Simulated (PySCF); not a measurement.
Input

```
{"job": {"kind": "nmr", "xc": "PBE0", "basis": "pcSseg-1"}, "charge": 0, "multiplicity": 1}
C     -0.911952     1.955237    -0.477916
P     -0.587116     0.388736     0.399133
O     -0.725523     0.431734     1.851538
C      0.940401    -0.345774    -0.240014
C      1.519054    -1.444000     0.609676
C      2.157154    -0.100374     0.608328
C     -1.895079    -0.743207    -0.365817
F     -1.831460    -1.966316     0.164965
F     -1.767891    -0.885845    -1.694524
F     -3.123750    -0.263561    -0.144430
H     -1.906578     2.298858    -0.194011
H     -0.845622     1.842418    -1.556161
H     -0.178539     2.682455    -0.133333
H      1.045132    -0.395829    -1.315153
H      0.961633    -1.731034     1.490023
H      2.011011    -2.263261     0.108011
H      2.025926     0.512056     1.489254
H      3.104440     0.034023     0.108797
```

Run with:

```sh
OMP_NUM_THREADS=1 python probes_run.py task.json out
```

Geometry: GFN2-xTB.

The calculation used PBE0/pcSseg-1, SCF density, gas phase, non-relativistic in PySCF 2.14.0.

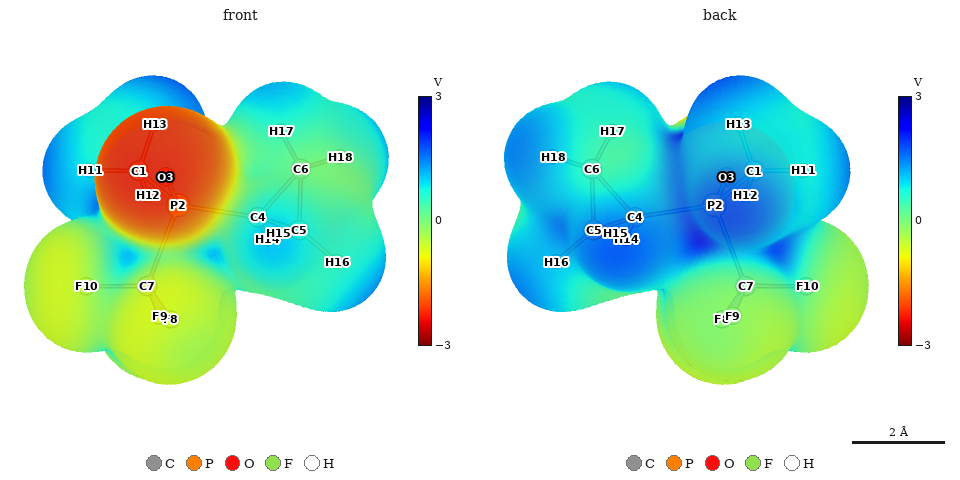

C$_{5}$H$_{8}$F$_{3}$OP. The electrostatic potential painted on the density surface at 0.004 e/bohr³, seen from the front and from behind; the colour scale runs from red (negative) to blue (positive).

Q: Describe the electrostatic potential map.

A: The most negative region (about −2.2 V, or −51 kcal/mol for a unit charge) lies over O3, the most positive (about +1.9 V, or +44 kcal/mol for a unit charge) over C1, P2, C4 and C7. O3 is a likely acceptor of a hydrogen bond.

Q: How polar is the molecule by this calculation?

A: Its dipole moment is 4.15 D.

Cost: the PBE0/pcSseg-1 NMR shielding run behind this (18 atoms in its input) took 2.5 min on one thread (processor not recorded).
